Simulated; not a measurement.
# A two-dimensional sheet of C of the honeycomb type: buckling against lattice constant, part 4 of 4

A grid of calculations on a two-dimensional sheet of C of the honeycomb type (2 atoms in the cell), to see where the energy is lowest and how it rises around there.

DFT PBE, scalar-relativistic, plane waves, PAW.

## Step 12: The run at (2.220 Å, 1.000 Å)

input.yaml reads:

```yaml
crystal:
  lattice:
    - [2.22, 0.0, 0.0]
    - [-1.11, 1.9225763964, 0.0]
    - [0.0, 0.0, 28.0]
  atoms:
    - { symbol: C, position: [0.3333333333, 0.6666666667, 0.5178571429] }
    - { symbol: C, position: [0.6666666667, 0.3333333333, 0.4821428571] }
  periodic: [true, true, false]
basis:
  ecutwfc: 420
kpoints:
  mp_grid: { grid: [21, 21, 1] }
hamiltonian:
  xc: pbe
scf:
  occupations: { method: gaussian, width: 0.1 }
output:
  forces: true
  stress: true
  eigenvalues: true
```

On the command line:

```sh
$ dft run input.yaml --threads 1 --pin off --max-ram 3072MiB --backend cpu --events-out ev --progress --plain --runs-dir out
```

Standard output, cut to the lines that bear on the results:

```text
[...]
SCF converged after 6 iterations
Free energy (F): -494.597111 eV
[...]
E sigma→0 (E₀):  -494.594264 eV
Entropy (-TS):   -0.005695 eV (-2.848 meV/atom)
Fermi energy:    -6.456066 eV
[...]
--- Forces (eV/Å), atoms counted from 1 ---
  atom   1  C     -0.00000000    -0.00000000    -4.82493648
  atom   2  C      0.00000000     0.00000000     4.82493648
[...]
--- 2D stress c σ (N/m, compression-positive) ---
       14.471573      -0.000000       0.000000
        0.000000      14.471573       0.000000
        0.000000       0.000000       0.000000
  P = ½ c Tr σ = 14.4716 N/m
--- Band table (eV; the first three rows and the last of 48) ---
  k-point 0: bands = ["-26.3136", "-15.3386", "-8.6405", "-2.5229", "-2.5229", "-0.6315 (-0.6321°)", "-0.2388", "0.4385"]
[...]
  ° read free of the cell's end (the report's vacuum.weakly_bound_levels)
```

Run time: 3.2 s. Hardware: 1 thread of Intel Xeon Platinum 8259CL at 2.50GHz (Skylake/Cascade Lake), shared host; peak memory 0.41 GiB.

Read from this run: work function 6.46 eV.

## Step 13: Grid point (2.283 Å, 0.714 Å)

input.yaml reads:

```yaml
crystal:
  lattice:
    - [2.283, 0.0, 0.0]
    - [-1.1415, 1.9771359968, 0.0]
    - [0.0, 0.0, 28.0]
  atoms:
    - { symbol: C, position: [0.3333333333, 0.6666666667, 0.51275] }
    - { symbol: C, position: [0.6666666667, 0.3333333333, 0.48725] }
  periodic: [true, true, false]
basis:
  ecutwfc: 420
kpoints:
  mp_grid: { grid: [21, 21, 1] }
hamiltonian:
  xc: pbe
scf:
  occupations: { method: gaussian, width: 0.1 }
output:
  forces: true
  stress: true
  eigenvalues: true
```

On the command line:

```sh
$ dft run input.yaml --threads 1 --pin off --max-ram 3072MiB --backend cpu --events-out ev --progress --plain --runs-dir out
```

Standard output:

```text
Warning: RAYON_NUM_THREADS=1 ignored (pool sized by the plan → 1); use --threads N
Engine: dft, x86_64-unknown-linux-gnu
Pseudopotentials: kind: paw
Pseudopotential: C, paw, valence charge 4, recommended cutoff 420 eV (normal), C.paw
Functional definition: PBE
  parameter kappa = 0.804
  parameter beta = 0.06672455060314922
  exchange = pbe_x(kappa = kappa, mu = beta*pi^2/3)
  correlation = pbe_c(beta = beta)
Crystal: 2 atoms, lattice volume = 126.386 Å³
Basis set: ecut = 420 eV, 2469 PW (Γ), exchange–correlation on 32×32×384 points (8 copies of the dense FFT grid, shifted against one another)
Bands: 8, of which v1, the nominal top of the filled ones, is band 4 counted from 1 (3 counted from 0)
Symmetry: 12 space group operations
Space group: P-3m1 (ITA 164), of the structure as read, at distance tolerance 5.0e-5 Å
k-points: 48 of 441
Non-local potential: C, projectors of the file, l = 0: 2, l = 1: 2, l = 2: 1
PAW form: soft (Blöchl's): semilocal exchange-correlation on the pseudo side does not see the compensation charge
PAW one-centre angular grid: C, 110 points (default); XC on 64 Gauss nodes
Initial density: superposition of atomic densities (neutral atoms: chi_scale 0, normalization atom), corrected by the library's trained network
Initial wavefunctions: pseudopotential atomic-orbital guess
Functional: x = pbe(κ = 0.804, μ = 0.2195149727645171), c = pbe(β = 0.06672455060314922)
SCF iter   1: F=—  HF=-496.932687 eV  |F-HF|=—  |Δ(HF+E_count)|=         —  Δρ=4.55e-3  dr2=1.18e-2  ethr=1.77e-3  ⟨swp⟩=7.8  Hψ=3802  notcnv=0
preconditioner: auto → LDOS  [metal: Δε(μ)=0.102 eV  Ē_g=14.477 eV  σ=0.100 eV  W_gap=0.49  n_scr=14 (ndim 8)  ℏωp=9.3 eV  f_vac=0.811  D(μ)=1.06/eV (n_scr^D=10)  β→1.0]
SCF iter   2: F=—  HF=-496.936271 eV  |F-HF|=—  |Δ(HF+E_count)|=   3.58e-3  Δρ=8.34e-4  dr2=1.41e-3  ethr=1.48e-4  ⟨swp⟩=3.3  Hψ=1227  notcnv=0  defer=3
SCF iter   3: F=—  HF=-496.936289 eV  |F-HF|=—  |Δ(HF+E_count)|=   1.72e-5  Δρ=3.08e-4  dr2=1.22e-4  ethr=1.76e-5  ⟨swp⟩=3.1  Hψ=886  notcnv=0  defer=3
SCF iter   4: F=—  HF=-496.936348 eV  |F-HF|=—  |Δ(HF+E_count)|=   5.96e-5  Δρ=6.71e-5  dr2=2.30e-5  ethr=1.52e-6  ⟨swp⟩=2.9  Hψ=767  notcnv=0  defer=3
SCF iter   5: F=—  HF=-496.936336 eV  |F-HF|=—  |Δ(HF+E_count)|=   1.24e-5  Δρ=1.22e-5  dr2=5.10e-7  ethr=2.88e-7  ⟨swp⟩=2.8  Hψ=680  notcnv=0  defer=3
SCF iter   6: F=-496.936336 eV  HF=-496.936336 eV  |F-HF|=4.85e-8  |Δ(HF+E_count)|=   3.75e-7  Δρ=2.10e-6  dr2=4.65e-9  ethr=1.25e-9  ⟨swp⟩=15.1  Hψ=3226  notcnv=0
SCF 1 converged in 6 iterations: F = -496.936336 eV  dr2 = 4.65e-9
SCF converged after 6 iterations
Free energy (F): -496.936336 eV
Harris-Foulkes:  -496.936336 eV  (|F-HF|=4.85e-8)
Internal energy: -496.931003 eV  (E = F + TS)
E sigma→0 (E₀):  -496.933670 eV
Entropy (-TS):   -0.005333 eV (-2.666 meV/atom)
Fermi energy:    -4.893775 eV
--- Per-component energies (eV) ---
  E_band       = -101.684045
  E_kinetic    = 178.574661
  E_local      = -8289.684148  (includes V_loc(G=0)·N_el)
  E_nonlocal   = 56.039397
  E_hartree    = 4041.878740
  E_xc         = -95.541527
  E_vxc        = -118.265843  (∫ρ·V_xc dr)
  E_paw        = -197.520777  (= ΣΔE_a)
  E_vpaw       = -12.102314  (= ΣTr[D̂ρ^β])
  E_aug_tail   = 0.000010  (compensation charges beyond the density's cutoff)
  E_ewald      = 3809.322640
  E_smearing   = -0.005333  (= −TS)
  E_closure    = -0.000000  (closes the sum)
  Σ components = -496.936336   (vs F -496.936336, Δ=0.00e0)
--- Forces (eV/Å), atoms counted from 1 ---
  atom   1  C      0.00000000     0.00000000    -9.11070027
  atom   2  C     -0.00000000    -0.00000000     9.11070027
  max |Σ_I F_I| component: 9.25e-18 eV/Å
--- 2D stress c σ (N/m, compression-positive) ---
       26.355963      -0.000000       0.000000
       -0.000000      26.355963       0.000000
        0.000000       0.000000       0.000000
  P = ½ c Tr σ = 26.3560 N/m
--- Band table (eV; the first three rows and the last of 48) ---
  k-point 0: bands = ["-24.9220", "-13.2993", "-5.3231", "-3.5018", "-3.5018", "-0.5368 (-0.5379°)", "-0.1355", "0.4427"]
  k-point 1: bands = ["-24.8556", "-13.2313", "-5.2641", "-3.8190", "-3.6579", "-0.4492 (-0.4503°)", "-0.0520", "0.5300"]
  k-point 2: bands = ["-24.6566", "-13.0288", "-5.0918", "-4.6884", "-4.0764", "-0.1885 (-0.1896°)", "0.1977", "0.7914"]
  k-point 47: bands = ["-16.1365", "-16.1365", "-13.7461", "-5.2807", "-5.2807", "1.4893", "8.5135", "8.5135"]
  ° read free of the cell's end (the report's vacuum.weakly_bound_levels)
```

It took 3.4 s on 1 thread of Intel Xeon Platinum 8259CL at 2.50GHz (Skylake/Cascade Lake), shared host; peak memory 0.42 GiB.

Read from this run: work function 4.89 eV.

## Step 14: Energy over the grid

64 points were computed. Energies in meV/atom, from the lowest computed point:

```tsv
buckling: height of C1 above C2 (Å) ↓, lattice constant a of the sheet (both vectors scaled alike) (Å) →	2.220	2.283	2.347	2.410	2.474	2.537	2.600	2.664
1.000	3643	3557	3507	3487	3493	3523	3570	3635
0.857	3234	3076	2967	2902	2872	2877	2916	2987
0.714	2720	2474	2300	2189	2137	2141	2190	2278
0.571	2111	1787	1564	1438	1391	1411	1485	1606
0.429	1535	1177	943	819	783	821	919	1068
0.286	1153	764	511	380	346	393	506	674
0.143	950	532	262	122	86	137	257	437
0.000	888	459	181	37	0	51	174	357
```

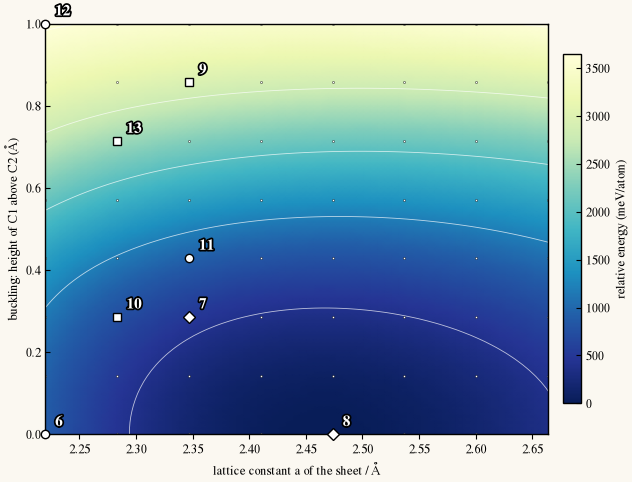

The map; numbers mark the steps of this session that print a point's run. In the figure: a smooth colour map, dots at the grid points. Between grid points the surface is interpolated.

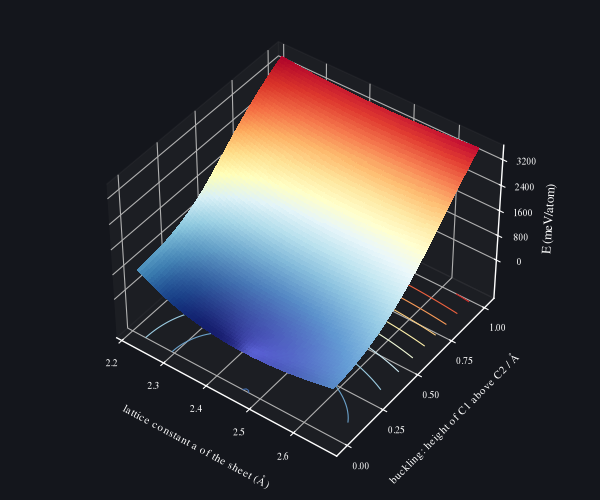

The same map in relief. Drawn: a relief with its contours projected below.

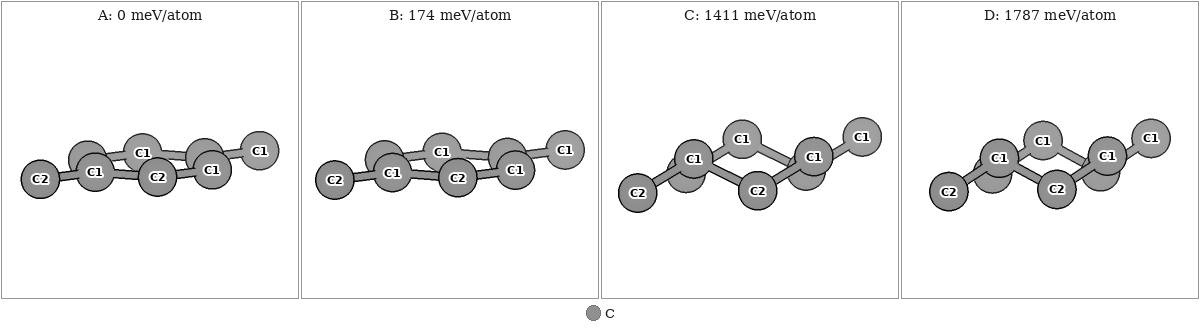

Structures on the grid, at one scale: A at (2.474 Å, 0.000 Å); B at (2.600 Å, 0.000 Å); C at (2.537 Å, 0.571 Å); D at (2.283 Å, 0.571 Å).

The work function of the top face (eV) at each point:

| buckling: height of C1 above C2 (Å) ↓, lattice constant a of the sheet (both vectors scaled alike) (Å) → | 2.220 | 2.283 | 2.347 | 2.410 | 2.474 | 2.537 | 2.600 | 2.664 |
| --- | --- | --- | --- | --- | --- | --- | --- | --- |
| 1.000 | 6.46 | 6.49 | 6.43 | 6.33 | 6.21 | 6.07 | 5.92 | 5.78 |
| 0.857 | 5.95 | 5.87 | 5.76 | 5.58 | 5.38 | 5.28 | 5.39 | 5.49 |
| 0.714 | 5.05 | 4.89 | 4.66 | 4.56 | 4.73 | 4.90 | 5.09 | 5.29 |
| 0.571 | 3.70 | 3.61 | 4.00 | 4.51 | 4.88 | 5.13 | 5.31 | 5.48 |
| 0.429 | 3.50 | 3.86 | 4.18 | 4.45 | 4.70 | 4.92 | 5.11 | 5.27 |
| 0.286 | 3.35 | 3.68 | 3.98 | 4.25 | 4.49 | 4.70 | 4.89 | 5.06 |
| 0.143 | 3.24 | 3.55 | 3.84 | 4.10 | 4.33 | 4.54 | 4.73 | 4.90 |
| 0.000 | 3.20 | 3.51 | 3.79 | 4.04 | 4.27 | 4.48 | 4.67 | 4.84 |

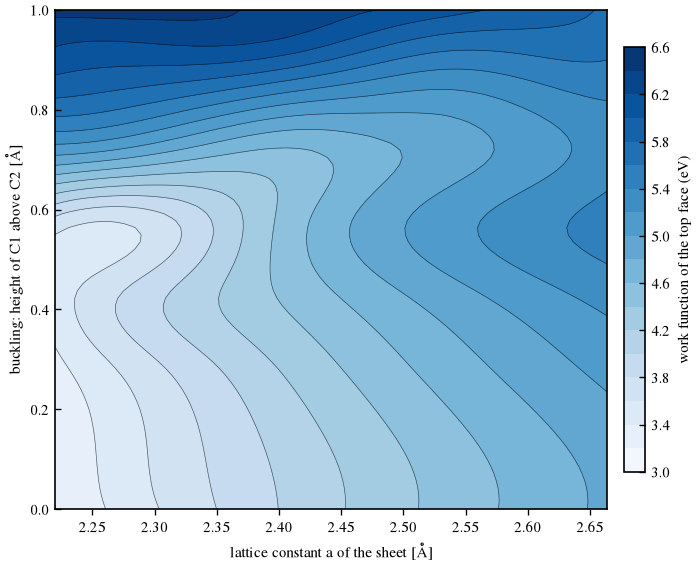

The work function of the top face over the grid. The picture shows filled contours.

## Step 15: Summary of results

What follows sums up all 4 parts.

| quantity | value |
| --- | --- |
| lowest point | (2.474 Å, 0.000 Å) |
| highest computed point | (2.220 Å, 1.000 Å), 3643 meV/atom above the lowest |
| lowest point against the relaxed sheet | +0.001 eV |
| work function of the top face (eV) | 3.20 at (2.220 Å, 0.000 Å) to 6.49 at (2.283 Å, 1.000 Å); 4.27 at the lowest point |
| time for all points | 4.2 min on 1 thread, shared host |

What this shows: The lowest computed point is at (2.474 Å, 0.000 Å). It lies on the edge of the map, which is a mirror line here (the flat or upright form). The highest computed point, (2.220 Å, 1.000 Å), lies 3643 meV/atom above the lowest.
